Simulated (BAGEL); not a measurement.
# CH3BN2O (SMILES C=NBN=O) at HF/3-21G (density fitting with qzvpp-jkfit)

Aim: the vertical ionisation energy of CH3BN2O at HF/3-21G (density fitting with qzvpp-jkfit), from 2 runs. 

The calculation is run with BAGEL 1.2.2.

3 further runs of the same task are left out: 1 that didn't finish, 2 set aside as unsound or not needed.

### Step 1. The system as given

CH3BN2O: 8 atoms, total charge 0, spin state singlet. SMILES: `C=NBN=O`. Geometry: relaxed at GFN2-xTB. This is one conformer, not always the lowest.

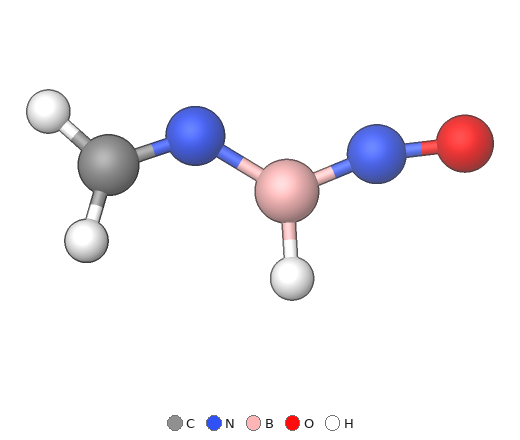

Viewed from a chosen angle; carbon grey, nitrogen blue, boron pink, oxygen red, hydrogen white.

### Step 2. The energy at HF/3-21G (density fitting with qzvpp-jkfit)

File calc.json:

```json
{ "bagel" : [

{
  "title" : "molecule",
  "basis" : "3-21g",
  "df_basis" : "qzvpp-jkfit",
  "angstrom" : true,
  "geometry" : [
    { "atom" : "C", "xyz" : [       0.319470,      -0.008720,       1.650420 ] },
    { "atom" : "N", "xyz" : [      -0.267310,       0.359690,       0.607770 ] },
    { "atom" : "B", "xyz" : [      -0.100380,      -0.097370,      -0.746580 ] },
    { "atom" : "N", "xyz" : [      -0.656070,       0.424430,      -1.815630 ] },
    { "atom" : "O", "xyz" : [      -0.969040,       0.677910,      -2.940010 ] },
    { "atom" : "H", "xyz" : [       1.115730,      -0.760290,       1.710060 ] },
    { "atom" : "H", "xyz" : [       0.033620,       0.448660,       2.592600 ] },
    { "atom" : "H", "xyz" : [       0.523980,      -1.044320,      -1.058640 ] }
  ]
},

{ "title" : "hf" },

{ "title" : "print", "file" : "orbitals.molden", "orbitals" : true }

]}
```

Run with:

```
$ BAGEL_NUM_THREADS=1 BAGEL calc.json > calc.out
```

Output:

```text
* using 1 threads per process

  ===============================================================
  ===============================================================

  *** Geometry ***

  { "atom" : "C", "xyz" : [      0.603711,     -0.016478,      3.118842 ] },
  { "atom" : "N", "xyz" : [     -0.505143,      0.679716,      1.148519 ] },
  { "atom" : "B", "xyz" : [     -0.189691,     -0.184003,     -1.410832 ] },
  { "atom" : "N", "xyz" : [     -1.239793,      0.802056,     -3.431043 ] },
  { "atom" : "O", "xyz" : [     -1.831220,      1.281064,     -5.555814 ] },
  { "atom" : "H", "xyz" : [      2.108424,     -1.436740,      3.231545 ] },
  { "atom" : "H", "xyz" : [      0.063533,      0.847845,      4.899304 ] },
  { "atom" : "H", "xyz" : [      0.990179,     -1.973479,     -2.000540 ] },

  Number of auxiliary basis functions:      435

  Since a DF basis is specified, we compute 2- and 3-index integrals:
    o Being stored without compression. Storage requirement is 0.009 GB

  Number of basis functions:       51
  Number of electrons      :       36

    * METHOD: MOLECULE                             0.22

  *** RHF ***

  === Nuclear Repulsion ===
   137.9451178410

      * DIIS with orbital gradients will be used.

  === RHF iteration (3-21g) ===
      0       -246.41479566          0.02282111           0.04
      1       -246.49796801          0.01508498           0.04
      2       -246.53677867          0.00284847           0.04
      3       -246.54047977          0.00138528           0.04
      4       -246.54107576          0.00050516           0.04
      5       -246.54129853          0.00021661           0.04
      6       -246.54132021          0.00008965           0.03
      7       -246.54132462          0.00003350           0.05
      8       -246.54132519          0.00001077           0.05
      9       -246.54132523          0.00000675           0.06
     10       -246.54132524          0.00000177           0.05
     11       -246.54132525          0.00000093           0.06
     12       -246.54132525          0.00000031           0.06
     13       -246.54132525          0.00000017           0.06
     14       -246.54132525          0.00000010           0.06
     15       -246.54132525          0.00000004           0.06
     16       -246.54132525          0.00000003           0.06
     17       -246.54132525          0.00000003           0.06
     18       -246.54132525          0.00000002           0.06
     19       -246.54132525          0.00000002           0.06
     20       -246.54132525          0.00000001           0.06
    * SCF iteration converged.

    * Permanent dipole moment:
           (   -0.591077,     0.432090,    -0.709854) a.u.

    * METHOD: HF                                   1.20

    * METHOD: PRINT                                0.01

  ===============================================================
```

Run time: 1.9 s. Hardware: 1 thread of Intel Xeon at 2.50GHz (Skylake/Cascade Lake), shared host.

### Step 3. The doublet cation, same level

File calc.json:

```json
{ "bagel" : [

{
  "title" : "molecule",
  "basis" : "3-21g",
  "df_basis" : "qzvpp-jkfit",
  "angstrom" : "true",
  "geometry" : [
    { "atom" : "C", "xyz" : [    0.319470,   -0.008720,    1.650420 ] },
    { "atom" : "N", "xyz" : [   -0.267310,    0.359690,    0.607770 ] },
    { "atom" : "B", "xyz" : [   -0.100380,   -0.097370,   -0.746580 ] },
    { "atom" : "N", "xyz" : [   -0.656070,    0.424430,   -1.815630 ] },
    { "atom" : "O", "xyz" : [   -0.969040,    0.677910,   -2.940010 ] },
    { "atom" : "H", "xyz" : [    1.115730,   -0.760290,    1.710060 ] },
    { "atom" : "H", "xyz" : [    0.033620,    0.448660,    2.592600 ] },
    { "atom" : "H", "xyz" : [    0.523980,   -1.044320,   -1.058640 ] }
  ]
},
{ "title" : "uhf", "charge" : 1, "nopen" : 1 },
{ "title" : "print", "file" : "orbitals.molden", "orbitals" : "true" }

]}
```

Run with:

```
$ BAGEL_NUM_THREADS=1 BAGEL calc.json > calc.out
```

Output:

```text
* using 1 threads per process

  ===============================================================
  ===============================================================

  *** Geometry ***

  { "atom" : "C", "xyz" : [      0.603711,     -0.016478,      3.118842 ] },
  { "atom" : "N", "xyz" : [     -0.505143,      0.679716,      1.148519 ] },
  { "atom" : "B", "xyz" : [     -0.189691,     -0.184003,     -1.410832 ] },
  { "atom" : "N", "xyz" : [     -1.239793,      0.802056,     -3.431043 ] },
  { "atom" : "O", "xyz" : [     -1.831220,      1.281064,     -5.555814 ] },
  { "atom" : "H", "xyz" : [      2.108424,     -1.436740,      3.231545 ] },
  { "atom" : "H", "xyz" : [      0.063533,      0.847845,      4.899304 ] },
  { "atom" : "H", "xyz" : [      0.990179,     -1.973479,     -2.000540 ] },

  Number of auxiliary basis functions:      435

  Since a DF basis is specified, we compute 2- and 3-index integrals:
    o Being stored without compression. Storage requirement is 0.009 GB

  Number of basis functions:       51
  Number of electrons      :       36

    * METHOD: MOLECULE                             0.36

  *** Open-shell HF ***

  === Nuclear Repulsion ===
   137.9451178410

      * DIIS with orbital gradients will be used.

  === UHF iteration (3-21g) ===
      0       -246.06343189          0.04911299           0.12
      1       -246.15419204          0.03743082           0.13
      2       -246.18069661          0.03137787           0.11
      3       -246.22058926          0.00457231           0.12
      4       -246.22254626          0.00204710           0.14
      5       -246.22419449          0.00142862           0.12
      6       -246.22500892          0.00101652           0.12
      7       -246.22572517          0.00079708           0.12
      8       -246.22681413          0.00052200           0.15
      9       -246.22765178          0.00035386           0.14
[... 39 lines of this table left out ...]
     49       -246.22968845          0.00000002           0.13
     50       -246.22968845          0.00000002           0.12
     51       -246.22968845          0.00000001           0.13
     52       -246.22968845          0.00000001           0.13
    * SCF iteration converged.

    * S^2 (UHF) is 0.9998

    * Permanent dipole moment:
           (   -0.537105,     0.568253,     0.424551) a.u.

    * METHOD: UHF                                  7.03

    * METHOD: PRINT                                0.01

  ===============================================================
```

It took 8.1 s on 1 thread of Intel Xeon at 2.50GHz (Skylake/Cascade Lake), shared host.

### Step 4. Outcome

Level: HF/3-21G (density fitting with qzvpp-jkfit).

| quantity | value |
| --- | --- |
| singlet CH3BN2O: total energy | -246.54133 Eh |
| singlet CH3BN2O: dipole moment | 2.59 D |
| singlet CH3BN2O: HOMO energy | -10.28 eV |
| singlet CH3BN2O: LUMO energy | 1.77 eV |
| singlet CH3BN2O: HOMO–LUMO gap | 12.05 eV |
| doublet cation: total energy | -246.22969 Eh |
| doublet cation: ⟨S²⟩ | 1.000 |
| vertical ionisation energy (to the doublet cation) | 8.480 eV |

In words: Removing an electron at fixed nuclei costs 8.48 eV (818 kJ/mol). The negative HOMO energy of the first species, 10.28 eV, lies 1.80 eV above that difference. ⟨S²⟩ (doublet cation) is 1.00 where a pure doublet has 0.75: the reference is spin-contaminated.
